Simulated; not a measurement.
# Band gap of H6PbCI3N (CH3NH3PbI3) from density functionals to GW

Aim: the gap of H6PbCI3N (CH3NH3PbI3) at several levels of theory on one structure, with the time that each takes.

Method: density functionals, hybrids and G0W0, plane waves, PAW.

The structure was built from a prototype and need not be the compound's stable phase.

## Step 1: Starting point

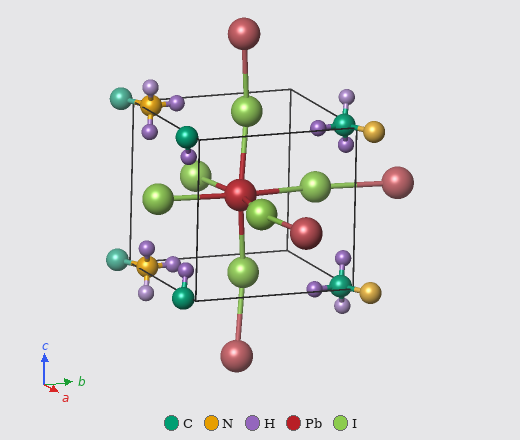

The starting structure, seen slightly off an axis (carbon teal, nitrogen orange, hydrogen purple, lead red, iodine green). Some periodic images of atoms are drawn too.

The structure was relaxed with PBEsol-D3(BJ). The runs that relaxed it are not among those shown. Spin-orbit coupling is left out unless a step names it. The default PAW set here is soft_2. Its files were made with PBE.

## Step 2: PBEsol on the 4×4×4 mesh

Levels along a band path and on the mesh show where this functional puts the band edges.

This step: DFT, PBEsol, plane waves, PAW.

Input file input.yaml:

```yaml
crystal:
  lattice:
    - [6.2011612532, 0.0214916833, 0.0032272617]
    - [0.0214916833, 6.2709941061, -0.0028709233]
    - [0.0032272617, -0.0028709233, 6.1090437724]
  atoms:
    - { symbol: C, position: [0.9112110935, 0.9576718953, 0.9996988103] }
    - { symbol: "N", position: [0.126346717, 0.0579547956, 0.0002658709] }
    - { symbol: H, position: [0.9323985377, 0.783606171, 0.9983685453] }
    - { symbol: H, position: [0.2162203099, 1.015149571, 0.8617758637] }
    - { symbol: H, position: [0.823409493, 0.0090650962, 0.8525145161] }
    - { symbol: H, position: [0.118950993, 0.2237687831, 0.0012519658] }
    - { symbol: H, position: [0.8233506839, 0.0072511031, 0.1477688963] }
    - { symbol: H, position: [0.2160093061, 1.0138886177, 0.1381943464] }
    - { symbol: Pb, position: [0.4884799531, 0.4861077303, 0.4999309968] }
    - { symbol: I, position: [0.4222418864, 0.5429610874, -2.66964e-05] }
    - { symbol: I, position: [0.4383537462, -0.0159519279, 0.5001482389] }
    - { symbol: I, position: [-0.0264469183, 0.4177691413, 0.4998244199] }
kpoints:
  mp_grid: { grid: [4, 4, 4] }
  band_path:
    path:
      - [[0.0, 0.0, 0.0], [0.5, 0.0, 0.0], [0.5, 0.5, 0.0], [0.0, 0.0, 0.0], [0.5, 0.5, 0.5], [0.5, 0.0, 0.0]]
      - [[0.5, 0.5, 0.0], [0.5, 0.5, 0.5]]
    npoints: 10
hamiltonian:
  xc: pbesol
scf:
  occupations: { method: fermi_dirac, width: 0.02 }
  n_extra_bands: 8
output:
  eigenvalues: true
  write_density: true
  write_potential: true
  elf: true
  volumetric_format: npy
```

Started as:

```
> dft run input.yaml --threads 3 --pin off --max-ram 92160MiB --backend cuda --events-out ev --progress --plain --runs-dir out --devices 1 --max-vram 13GiB  # rebuilt from the run's record
```

Numbers of over 12 decimals in the logs are rounded to 6 here.

The program printed:

```text
scf.n_extra_bands = 8 over 40 filled bands (N_el = 80.0): the run solves 48 bands
GPUs: using 1 of 1 available (devices: 1).
Engine: dft, x86_64-unknown-linux-gnu
Pseudopotentials: kind: paw
Pseudopotential: C, paw, valence charge 4, recommended cutoff 420 eV (normal), C.paw
Pseudopotential: N, paw, valence charge 5, recommended cutoff 420 eV (normal), N.paw
Pseudopotential: H, paw, valence charge 1, recommended cutoff 420 eV (normal), H.paw
Pseudopotential: Pb, paw, valence charge 14, recommended cutoff 420 eV (normal), Pb.paw
Pseudopotential: I, paw, valence charge 17, recommended cutoff 420 eV (normal), I.paw
Functional definition: PBEsol
  exchange = pbesol_x
  correlation = pbesol_c
device memory: the entry about to start is reckoned to put 4.8 GiB on a device that reports 40.1 GiB free (of which the cap on the GPU budget leaves the run 13.0 GiB)
GPU FFT provider: cuFFT
GPU libraries: cuBLAS 13.8.2, cuFFT 12.4.0, cuSOLVER 12.3.4
Crystal: 12 atoms, lattice volume = 237.562 Å³
Basis set: ecut = 420 eV, 4641 PW (Γ)
Bands: 48, of which v1, the nominal top of the filled ones, is band 40 counted from 1 (39 counted from 0)
Symmetry: 1 space group operations
Space group: P1 (ITA 1), of the structure as read, at distance tolerance 6.2e-5 Å
k-points: 36 of 64 (time reversal used)
Non-local potential: C, projectors of the file, l = 0: 2, l = 1: 2, l = 2: 1
Non-local potential: N, projectors of the file, l = 0: 2, l = 1: 2, l = 2: 1
Non-local potential: H, projectors of the file, l = 0: 2, l = 1: 1
Non-local potential: Pb, projectors of the file, l = 0: 2, l = 1: 2, l = 2: 2, l = 3: 2
Non-local potential: I, projectors of the file, l = 0: 2, l = 1: 2, l = 2: 2, l = 3: 2
PAW form: soft (Blöchl's): semilocal exchange-correlation on the pseudo side does not see the compensation charge
PAW frozen core: C, regenerated for the run's functional, and the local potential with it (the file was generated under x = pbe(κ = 0.804, μ = 0.219515), c = pbe(β = 0.066725))
PAW frozen core: N, regenerated for the run's functional, and the local potential with it (the file was generated under x = pbe(κ = 0.804, μ = 0.219515), c = pbe(β = 0.066725))
PAW frozen core: Pb, regenerated for the run's functional, and the local potential with it (the file was generated under x = pbe(κ = 0.804, μ = 0.219515), c = pbe(β = 0.066725))
PAW frozen core: I, regenerated for the run's functional, and the local potential with it (the file was generated under x = pbe(κ = 0.804, μ = 0.219515), c = pbe(β = 0.066725))
PAW one-centre angular grid: C, 110 points (default); XC on 64 Gauss nodes
PAW one-centre angular grid: N, 110 points (default); XC on 64 Gauss nodes
PAW one-centre angular grid: H, 110 points (default); XC on 64 Gauss nodes
PAW one-centre angular grid: Pb, 590 points (default); XC on 64 Gauss nodes
PAW one-centre angular grid: I, 590 points (default); XC on 64 Gauss nodes
Initial density: superposition of atomic densities (neutral atoms: chi_scale 0, normalization atom), corrected by the library's trained network
Initial wavefunctions: pseudopotential atomic-orbital guess
GPU buffer pool allocated for 91125 grid points (all kernels)
GPU transforms: local potential and band sums: pruned to the plane-wave sphere, on 45×45×45
Functional: x = pbesol(κ = 0.804, μ = 0.123457), c = pbesol(β = 0.046)
SCF iter   1: F=—  HF=-34775.615717 eV  |F-HF|=—  |Δ(HF+E_count)|=         —  Δρ=3.28e-3  dr2=2.00e-2  ethr=1.77e-3  ⟨swp⟩=10.8  Hψ=8843  notcnv=0  defer=1
preconditioner: auto → Resta (q_TF=auto, 2.276 Å⁻¹)  ε∞=2.7  [insulator: Δε(μ)=1.676 eV  Ē_g=12.653 eV  σ=0.020 eV  W_gap=1.00  n_scr=48 (ndim 8)  ℏωp=16.7 eV  f_vac=0.145  D(μ)=0.00/eV (n_scr^D=0)  ε∞_Penn≈2.7]
SCF iter   2: F=—  HF=-34775.611152 eV  |F-HF|=—  |Δ(HF+E_count)|=   4.56e-3  Δρ=1.69e-3  dr2=5.30e-3  ethr=2.50e-5  ⟨swp⟩=3.0  Hψ=3231  notcnv=0  defer=89
SCF iter   3: F=—  HF=-34775.611426 eV  |F-HF|=—  |Δ(HF+E_count)|=   2.73e-4  Δρ=5.61e-4  dr2=7.00e-4  ethr=6.62e-6  ⟨swp⟩=2.0  Hψ=3278  notcnv=0  defer=89
SCF iter   4: F=—  HF=-34775.611421 eV  |F-HF|=—  |Δ(HF+E_count)|=   5.05e-6  Δρ=1.73e-4  dr2=7.22e-5  ethr=8.74e-7  ⟨swp⟩=2.5  Hψ=3267  notcnv=0  defer=89
SCF iter   5: F=—  HF=-34775.611635 eV  |F-HF|=—  |Δ(HF+E_count)|=   2.15e-4  Δρ=7.87e-5  dr2=1.41e-5  ethr=9.02e-8  ⟨swp⟩=2.0  Hψ=3079  notcnv=0  defer=89
SCF iter   6: F=—  HF=-34775.611635 eV  |F-HF|=—  |Δ(HF+E_count)|=   4.27e-7  Δρ=2.43e-5  dr2=1.64e-6  ethr=1.76e-8  ⟨swp⟩=2.0  Hψ=3079  notcnv=0  defer=89
SCF iter   7: F=—  HF=-34775.611637 eV  |F-HF|=—  |Δ(HF+E_count)|=   2.55e-6  Δρ=5.49e-6  dr2=1.09e-7  ethr=2.04e-9  ⟨swp⟩=2.0  Hψ=2539  notcnv=0  defer=89
SCF iter   8: F=-34775.611637 eV  HF=-34775.611637 eV  |F-HF|=1.01e-8  |Δ(HF+E_count)|=   2.35e-7  Δρ=1.79e-6  dr2=1.05e-8  ethr=1.25e-10  ⟨swp⟩=11.4  Hψ=5510  notcnv=0
SCF 1 converged in 8 iterations: F = -34775.611637 eV  dr2 = 1.05e-8
[...]
device memory: the entry about to start is reckoned to put 3.7 GiB on a device that reports 41.8 GiB free (of which the cap on the GPU budget leaves the run 13.0 GiB)
NSCF: frozen V_eff on 62 k-points
SCF converged after 8 iterations
Free energy (F): -34775.611637 eV
Harris-Foulkes:  -34775.611637 eV  (|F-HF|=1.01e-8)
Internal energy: -34775.611637 eV  (E = F + TS)
E sigma→0 (E₀):  -34775.611637 eV
Fermi energy:    4.585891 eV
--- Per-component energies (eV) ---
  E_band       = -1438.277759
  E_kinetic    = 1159.566650
  E_local      = -8978.449817  (includes V_loc(G=0)·N_el)
  E_nonlocal   = 169.061540
  E_hartree    = 4272.835169
  E_xc         = -759.151003
  E_vxc        = -719.811088  (∫ρ·V_xc dr)
  E_paw        = -24685.475241  (= ΣΔE_a)
  E_vpaw       = -1614.312208  (= ΣTr[D̂ρ^β])
  E_aug_tail   = -0.007359  (compensation charges beyond the density's cutoff)
  E_ewald      = -5955.339319
  E_core_change = 1.347742  (= ΣΔE_core)
  E_smearing   = -0.000000  (= −TS)
  E_closure    = -0.000000  (closes the sum)
  Σ components = -34775.611637   (vs F -34775.611637, Δ=0.00e0)
--- Band table (eV; the first three rows and the last of 36) ---
  k-point 0: bands = [... 36 lower, 2.4573, 2.5052, 2.6698, 2.7550, 7.2964, 8.1066, 8.1141, 8.5091, ... 4 higher]
  k-point 1: bands = [... 36 lower, 2.4294, 2.5236, 2.6786, 2.7911, 7.5711, 7.7988, 8.1001, 8.7387, ... 4 higher]
  k-point 2: bands = [... 36 lower, 2.4987, 2.6144, 2.6897, 3.1372, 6.3427, 8.0032, 8.6808, 8.8450, ... 4 higher]
  k-point 35: bands = [... 36 lower, 2.7827, 3.0316, 3.0539, 3.7513, 5.4207, 5.5014, 5.7796, 8.1380, ... 4 higher]
```

Elapsed: 8.2 s, on 1 × NVIDIA H100 80GB HBM3 (shared by 6 runs) with 3 threads of AMD EPYC 7R13 (Zen 3), shared host; peak memory 1.1 GiB.

This step gave:

```yaml
filled_bands: 40
gap: 1.669 eV
valence_top_at: R
conduction_bottom_at: R
least_direct_gap: 1.669 eV
```

Over mesh and path the gap is 1.669 eV, direct, at k = (0.500, 0.500, 0.500).

## Step 3: PBEsol+SOC on the 4×4×4 mesh

This run has two-component orbitals with spin-orbit coupling.

This step: DFT, PBEsol with spin-orbit coupling, plane waves, PAW.

Changes to input.yaml since step 2:

```diff
@@ -21,6 +21,4 @@
   band_path:
-    path:
-      - [[0.0, 0.0, 0.0], [0.5, 0.0, 0.0], [0.5, 0.5, 0.0], [0.0, 0.0, 0.0], [0.5, 0.5, 0.5], [0.5, 0.0, 0.0]]
-      - [[0.5, 0.5, 0.0], [0.5, 0.5, 0.5]]
-    npoints: 10
+    path: [[0.0, 0.0, 0.0], [0.5, 0.0, 0.0], [0.5, 0.5, 0.0], [0.5, 0.5, 0.5]]
+    npoints: 1
 hamiltonian:
@@ -28,4 +26,7 @@
 scf:
-  occupations: { method: fermi_dirac, width: 0.02 }
-  n_extra_bands: 8
+  occupations: { method: fixed }
+  n_extra_bands: 16
+magnetization:
+  noncollinear: true
+  spin_orbit: true
 output:
```

The program printed:

```text
[...]
GPUs: using 1 of 1 available (devices: 1).
[...]
non-collinear run that drives no moment, with spin-orbit: no starting moment large enough to seed its density (crystal.atoms[].spin), no starting occupations that ask for one, no magnetisation constraint and no magnetic field, so the semilocal B_xc is pinned to zero
[...]
GPU FFT provider: cuFFT
GPU libraries: cuBLAS 13.8.2, cuFFT 12.4.0, cuSOLVER 12.3.4
Crystal: 12 atoms, lattice volume = 237.562 Å³
Basis set: ecut = 420 eV, 4641 PW (Γ)
Bands: 96, of which v1, the nominal top of the filled ones, is band 80 counted from 1 (79 counted from 0)
Symmetry: 1 space group operations + 1 with time reversal
[...]
k-points: 36 of 64 (time reversal used)
Projection manifold: j_resolved (fully-relativistic pseudo-atomic orbitals)
[...]
GPU buffer pool allocated for 91125 grid points (all kernels)
[...]
site 7: m = (+0.0000, +0.0000, +0.0000) μB, |m| = 0.0000 μB  (R = 0.43 Å)
  site 8: m = (+0.0000, +0.0000, +0.0000) μB, |m| = 0.0000 μB  (R = 1.25 Å)
  site 9: m = (+0.0000, +0.0000, +0.0000) μB, |m| = 0.0000 μB  (R = 1.14 Å)
  site 10: m = (+0.0000, +0.0000, +0.0000) μB, |m| = 0.0000 μB  (R = 1.08 Å)
  site 11: m = (+0.0000, +0.0000, +0.0000) μB, |m| = 0.0000 μB  (R = 1.25 Å)
Free energy (F): -34822.151480 eV
[...]
Internal energy: -34822.151480 eV  (E = F + TS)
E sigma→0 (E₀):  -34822.151480 eV
Fermi energy:    3.888584 eV
[...]
--- Band table (eV; the first three rows and the last of 36) ---
  k-point 0: bands = [... 76 lower, 2.8430, 2.8430, 3.0063, 3.0063, 7.2645, 7.2645, 7.6625, 7.6625, ... 12 higher]
  k-point 1: bands = [... 76 lower, 2.7672, 2.8673, 2.9505, 3.0620, 7.0333, 7.3692, 7.7584, 7.8469, ... 12 higher]
  k-point 2: bands = [... 76 lower, 2.8716, 2.8716, 3.2710, 3.2710, 6.1262, 6.1262, 8.0180, 8.0180, ... 12 higher]
  k-point 35: bands = [... 76 lower, 3.2613, 3.2613, 3.8886, 3.8886, 4.6277, 4.6277, 5.9273, 5.9273, ... 12 higher]
[key lines of the parts left out:]
SCF converged after 9 iterations
Magnetization: |M| = 0.0000 μB,  M = (+0.0000, +0.0000, +0.0000) μB
```

The job ended after 13 s (1 × NVIDIA H100 80GB HBM3 (shared by 6 runs) with 3 threads; peak memory 1.6 GiB; 29 s of CPU time).

This step gave:

| Item | Value |
| --- | --- |
| gap | 0.7391 eV |
| valence top at | R |
| conduction bottom at | R |
| least direct gap | 0.7391 eV |

Over mesh and listed points the gap is 0.739 eV, direct, at k = (0.500, 0.500, 0.500). PBEsol+SOC against PBEsol: 0.739 − 1.669 = −0.930 eV, with the same mesh, set of files (read in its fully relativistic form for the spin-orbit run) and cutoff, and both edges at the same k points. The spin-orbit run sees mesh and listed points alone, so its gap is an upper bound: the coupling can move an edge off these points, the more so as this crystal has no centre of inversion, and the change over the zone, its sign included where it is small, is not known.

## Step 4: HSE06 on the 2×2×2 mesh

HSE06 mixes in a quarter of exact exchange at short range.

This step: DFT, HSE06, plane waves, PAW.

Changes to input.yaml since step 3:

```diff
@@ -19,3 +19,3 @@
 kpoints:
-  mp_grid: { grid: [4, 4, 4] }
+  mp_grid: { grid: [2, 2, 2] }
   band_path:
@@ -24,14 +24,7 @@
 hamiltonian:
-  xc: pbesol
+  xc: hse06
 scf:
   occupations: { method: fixed }
-  n_extra_bands: 16
-magnetization:
-  noncollinear: true
-  spin_orbit: true
+  n_extra_bands: 8
 output:
   eigenvalues: true
-  write_density: true
-  write_potential: true
-  elf: true
-  volumetric_format: npy
```

The program printed:

```text
[...]
GPUs: using 1 of 1 available (devices: 1).
[...]
davidson cushion auto → on  (no smearing: the cushion is to keep the highest requested band from converging to the state above it; pin scf.eigensolver.cushion to override)
[...]
GPU FFT provider: cuFFT
GPU libraries: cuBLAS 13.8.2, cuFFT 12.4.0, cuSOLVER 12.3.4
Crystal: 12 atoms, lattice volume = 237.562 Å³
Basis set: ecut = 420 eV, 4641 PW (Γ)
[...]
E sigma→0 (E₀):  -35197.417774 eV
Fermi energy:    3.468512 eV
[...]
--- Band table (eV; the first three rows and the last of 8) ---
  k-point 0: bands = [... 36 lower, 1.8851, 1.9523, 2.1165, 2.2146, 7.8450, 8.5690, 8.5740, 9.0076, ... 4 higher]
  k-point 1: bands = [... 36 lower, 1.9502, 2.0597, 2.1392, 2.7015, 6.7037, 8.4586, 9.2248, 9.3953, ... 4 higher]
  k-point 2: bands = [... 36 lower, 1.6623, 2.0251, 2.1266, 2.6820, 6.3228, 8.5555, 8.8922, 9.3977, ... 4 higher]
  k-point 7: bands = [... 36 lower, 2.2451, 2.4936, 2.5374, 3.4685, 5.7382, 5.8376, 6.1065, 8.6809, ... 4 higher]
[key lines of the parts left out:]
Free energy (F): -35197.417774 eV
```

Run time: 19 s. Hardware: 1 × NVIDIA H100 80GB HBM3 (shared by 6 runs) with 3 threads; peak memory 1.3 GiB; 28 s of CPU time.

Numbers from this step:

| Item | Value |
| --- | --- |
| gap | 2.270 eV |
| valence top at | R |
| conduction bottom at | R |
| least direct gap | 2.270 eV |
| exact-exchange fraction | 0.25 |

Over mesh and listed points the gap is 2.270 eV, direct, at k = (0.500, 0.500, 0.500). HSE06 against PBEsol: 2.270 − 1.669 = +0.601 eV. The runs also differ in mesh (4×4×4 and 2×2×2), so how much of this comes from the functional alone is not known.

## Step 5: HSE06+SOC on the 2×2×2 mesh

This step: DFT, HSE06 with spin-orbit coupling, plane waves, PAW.

Changes to input.yaml since step 4:

```diff
@@ -27,3 +27,6 @@
   occupations: { method: fixed }
-  n_extra_bands: 8
+  n_extra_bands: 16
+magnetization:
+  noncollinear: true
+  spin_orbit: true
 output:
```

The program printed:

```text
[...]
GPUs: using 1 of 1 available (devices: 1).
[...]
GPU FFT provider: cuFFT
GPU libraries: cuBLAS 13.8.2, cuFFT 12.4.0, cuSOLVER 12.3.4
Crystal: 12 atoms, lattice volume = 237.562 Å³
Basis set: ecut = 420 eV, 4641 PW (Γ)
Bands: 96, of which v1, the nominal top of the filled ones, is band 80 counted from 1 (79 counted from 0)
Symmetry: 1 space group operations + 1 with time reversal
[...]
--- Band table (eV; the first three rows and the last of 8) ---
  k-point 0: bands = [... 76 lower, 2.3288, 2.3288, 2.4890, 2.4890, 7.8084, 7.8084, 8.1028, 8.1028, ... 12 higher]
  k-point 1: bands = [... 76 lower, 2.3459, 2.3459, 2.8451, 2.8451, 6.4477, 6.4477, 8.4690, 8.4690, ... 12 higher]
  k-point 2: bands = [... 76 lower, 2.3392, 2.3392, 2.7942, 2.7942, 6.1263, 6.1263, 8.5258, 8.5258, ... 12 higher]
  k-point 7: bands = [... 76 lower, 2.7570, 2.7570, 3.6213, 3.6213, 4.8219, 4.8219, 6.2713, 6.2713, ... 12 higher]
[key lines of the parts left out:]
Magnetization: |M| = 0.0000 μB,  M = (+0.0000, +0.0000, +0.0000) μB
Free energy (F): -35201.485285 eV
Fermi energy:    3.621337 eV
```

Run time: 50 s. Hardware: 1 × NVIDIA H100 80GB HBM3 (shared by 6 runs) with 3 threads; peak memory 1.9 GiB.

Numbers from this step:

```
gap                     : 1.201 eV
valence top at          : R
conduction bottom at    : R
least direct gap        : 1.201 eV
exact-exchange fraction : 0.25
```

Over mesh and listed points the gap is 1.201 eV, direct, at k = (0.500, 0.500, 0.500). HSE06+SOC against HSE06: 1.201 − 2.270 = −1.069 eV, with the same mesh, set of files (read in its fully relativistic form for the spin-orbit run) and cutoff, and both edges at the same k points. The spin-orbit run sees mesh and listed points alone, so its gap is an upper bound: the coupling can move an edge off these points, the more so as this crystal has no centre of inversion, and the change over the zone, its sign included where it is small, is not known.

## Step 6: G0W0@PBEsol, 4×4×4 mesh, 799 empty bands, screening to 130 eV

G0W0 replaces the xc potential by a self-energy built once from the orbitals of the start. Levels are corrected in the window of bands that the input names, at points of the mesh.

This step: G0W0 on PBEsol, plane waves, PAW.

Changes to input.yaml since step 5:

```diff
@@ -19,15 +19,12 @@
 kpoints:
-  mp_grid: { grid: [2, 2, 2] }
-  band_path:
-    path: [[0.0, 0.0, 0.0], [0.5, 0.0, 0.0], [0.5, 0.5, 0.0], [0.5, 0.5, 0.5]]
-    npoints: 1
+  mp_grid: { grid: [4, 4, 4] }
 hamiltonian:
-  xc: hse06
+  xc: pbesol
 scf:
   occupations: { method: fixed }
-  n_extra_bands: 16
-magnetization:
-  noncollinear: true
-  spin_orbit: true
-output:
-  eigenvalues: true
+gw:
+  n_empty_bands: 799
+  ecut_chi: 130.0
+  qp_bands: [v4, c4]
+  qp_kpoints: band_edges
+  screening: { model: contour_deformation }
```

The program printed:

```text
GPUs: using 1 of 1 available (devices: 1).
[...]
GPU FFT provider: cuFFT
GPU libraries: cuBLAS 13.8.2, cuFFT 12.4.0, cuSOLVER 12.3.4
Crystal: 12 atoms, lattice volume = 237.562 Å³
Basis set: ecut = 420 eV, 4641 PW (Γ)
Bands: 52, of which v1, the nominal top of the filled ones, is band 40 counted from 1 (39 counted from 0)
Symmetry: 1 space group operations
[...]
k-points: 36 of 64 (time reversal used)
[...]
0    44      8.5093    -4.2710    -3.6183    -8.1797  0.7915     8.8017     8.7997  root
[...]
35    41      5.4207    -8.8242    -3.2194   -12.3172  0.7795     5.6957     5.6944  root
    35    42      5.5014    -8.5868    -3.2715   -12.1589  0.7810     5.8037     5.8021  root
    35    43      5.7796    -8.9756    -3.2510   -12.5051  0.7780     6.0596     6.0581  root
    35    44      8.1381    -4.6060    -3.6858    -8.7559  0.7970     8.6067     8.6022  root
[key lines of the parts left out:]
SCF converged after 7 iterations
Free energy (F): -34775.611637 eV
Fermi energy:    3.751363 eV
```

It took 6 min on 1 × NVIDIA H100 80GB HBM3 (shared by 6 runs) with 3 threads; peak memory 7.5 GiB.

This step gave:

```
bands summed                                    : 839
RPA ε∞ on this mesh (eigenvalues)               : 6.554, 6.558, 6.834
plane waves in the screening matrix             : 783
G0W0 gap over the corrected points              : 2.483 eV
k of the valence top                            : -0.5, -0.5, -0.5
k of the conduction bottom                      : -0.5, -0.5, -0.5
starting gap on the mesh                        : 1.669 eV
Z at the valence top                            : 0.7686
Z at the conduction bottom                      : 0.7795
least direct G0W0 gap over the corrected points : 2.483 eV
```

Over 21 of 36 irreducible mesh points the G0W0 gap is 2.483 eV, direct, at k = (-0.500, -0.500, -0.500). The PBEsol gap of this run on the mesh is 1.669 eV. The two states that bound the G0W0 gap lie that far apart at the start, so the correction of the gap is 2.483 − 1.669 = +0.814 eV.

[end of part 1 of 2]

[Paths, hosts, dates, memory and timing lines, banners, echoed tables and standing remarks are left out of the program output.]

[Logs are printed without paths, hosts, clocks, repeated set-up lines and the standing remarks that a program may print on its own settings, such as how far it seeks lower states.]

[Runs of the session that timed out or met a known fault of the program may be left out.]

[Cells called generated may have been cut or substituted from an entry of the Crystallography Open Database or the Materials Project.]

[Hosts, paths, dates, database ids (printed as entryN), source tags and the programs' standing remarks are cut or masked in the printed files.]

[Where an RPA ε∞ is given, it is that of the G0W0 mesh and is not shown converged in it. Names of k-points follow the symmetry that the program found, which can be lower than the space group named. Band edges on a path are those of the sampled points; other points can move an edge, and change direct to indirect where valleys lie close.]

[Hybrid gaps are those of their k-mesh and are not shown converged in it.]
